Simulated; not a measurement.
**C₄H₂Mg (Mg(CCH)2): density, localisation and related maps**

The calculation's input:

```
crystal:
  periodic: [false, false, false]
  atoms:
    - {symbol: Mg, position_ang: [0.002966, 0.006064, 0.000020]}
    - {symbol: C, position_ang: [0.002335, -0.006180, 2.026158]}
    - {symbol: C, position_ang: [-0.001811, -0.016283, 3.262521]}
    - {symbol: H, position_ang: [-0.005572, -0.024154, 4.346078]}
    - {symbol: C, position_ang: [0.000255, 0.012358, -2.026125]}
    - {symbol: C, position_ang: [0.001587, 0.013588, -3.262535]}
    - {symbol: H, position_ang: [0.000250, 0.014608, -4.346127]}
basis:
  gaussian: {orbitals: def2-TZVP, initial_orbitals: start.molden}
hamiltonian: {xc: pbe0, dispersion: d4}
scf: {omitted_lower_state_checks: [starts]}
output: {forces: true, orbitals: {seedname: orbitals}}
```

Command:

```sh
dft run in.yaml --threads 4 --pin off --events-out ev --progress --plain --max-ram 3916MiB
```

Geometry: PBE-D4/def2-SVP; not at a stationary point (largest force 1.9 eV/Å).

Method: RKS PBE0-D4/def2-TZVP.

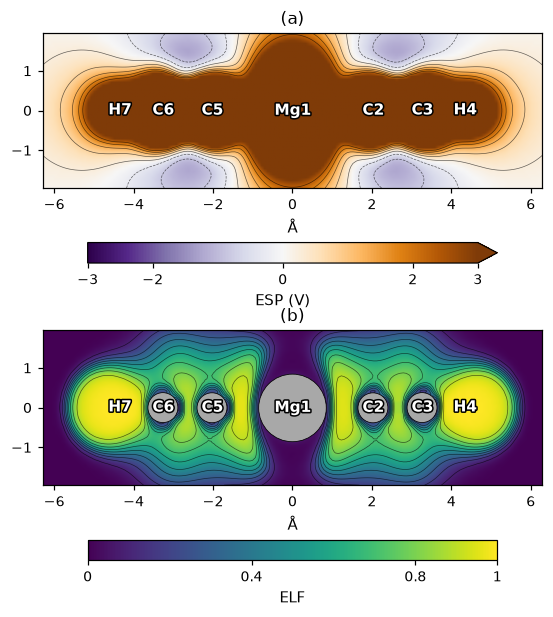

Figure 1. (a) molecular electrostatic potential; (b) ELF on a plane that holds the molecular axis. Grey discs cover the atomic cores in the ELF map.

Q: What do the fields say about this system?

A: Atoms in the plane: Mg, C and H. C–C (1.24 Å): the ELF peaks at about 0.85 between the atoms (a multiple bond). C–Mg (2.03 Å): the ELF peaks at about 0.95 in the valence shell of C, 0.7 Å from its nucleus, and is about 0.65 at the midpoint. C–H (1.08 Å): the ELF climbs to about 1 towards the hydrogen, as it does in any bond to H (a covalent bond by its length). Outside the dense part of the molecule the potential is most negative (−1.2 V) near C3 and C6.

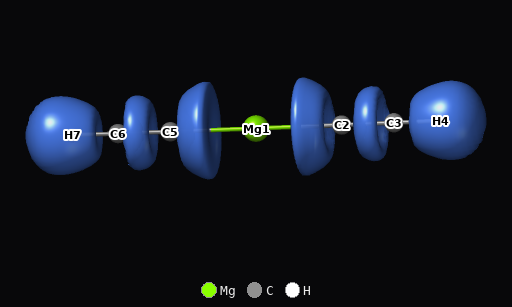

Figure 2. Isosurface of the electron localisation function at 0.8 (blue), seen from one side. Core shells and regions of very low density are left out.

Q: Describe the localisation domains.

A: The ELF exceeds this value in two regions between bonded C–C atoms (shared pairs), two regions around hydrogen nuclei and two lobes of the valence shell of C pointing towards Mg.

Timing: the PBE0-D4/def2-TZVP single point behind this (7 atoms in its input) needed 1.8 s (wall time) on 4 threads of AMD EPYC 7R43. The host was shared, and the program was a development build.
